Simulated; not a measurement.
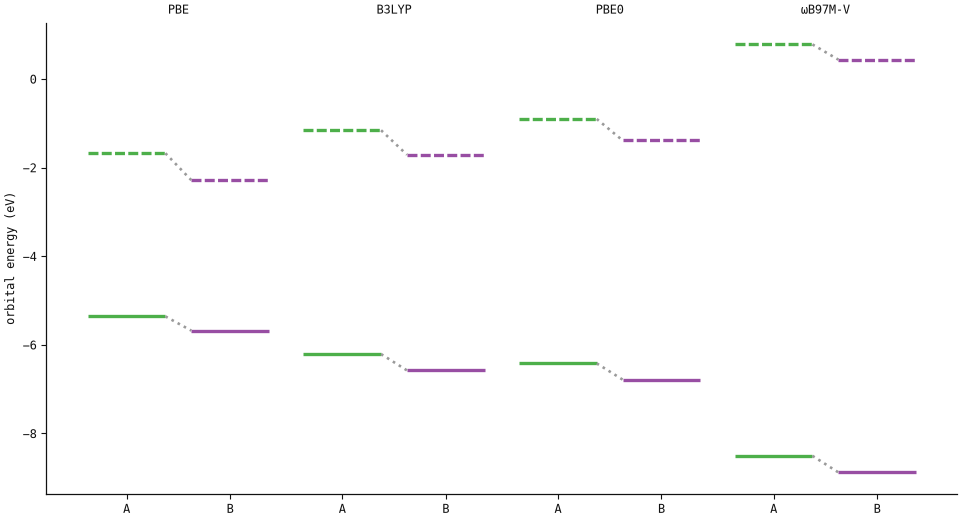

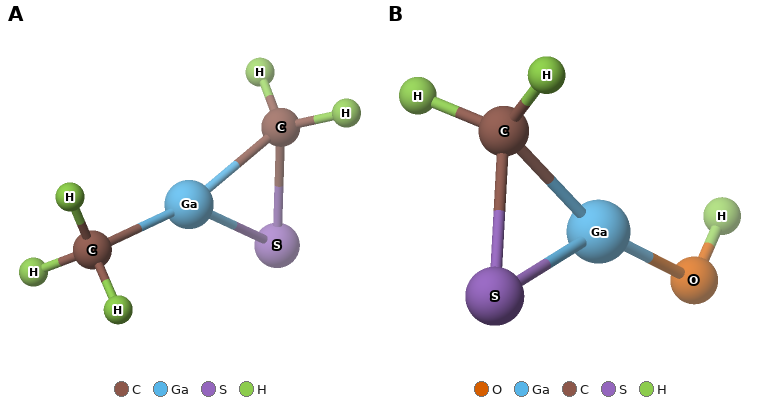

One change: A, C₂H₅GaS (SMILES [CH3][Ga]1[CH2][S]1), becomes B, CH₃GaOS (SMILES [OH][Ga]1[CH2][S]1). CH₃ on Ga is replaced by OH. HOMO (solid) and LUMO (dashed) computed in def2-TZVPP at PBE0-D4/def2-TZVP geometries, both minima by their frequencies, gas phase. Empty levels above zero depend strongly on the basis.

Q: What does the change do to HOMO and LUMO?

A: PBE: the HOMO falls by 0.32 eV, the LUMO falls by 0.61 eV, and the separation goes from 3.68 to 3.40 eV. B3LYP: the HOMO falls by 0.37 eV, the LUMO falls by 0.55 eV, and the separation goes from 5.05 to 4.87 eV. PBE0: the HOMO falls by 0.37 eV, the LUMO falls by 0.48 eV, and the separation goes from 5.52 to 5.40 eV. ωB97M-V: the HOMO falls by 0.37 eV, the LUMO falls by 0.34 eV, and the separation goes from 9.29 to 9.31 eV.

Q: Do the functionals agree on the effect?

A: They agree on the direction for both levels; the HOMO shift lies between −0.37 and −0.32 eV and the LUMO shift between −0.61 and −0.34 eV, while the separations themselves differ by up to 5.9 eV between functionals.
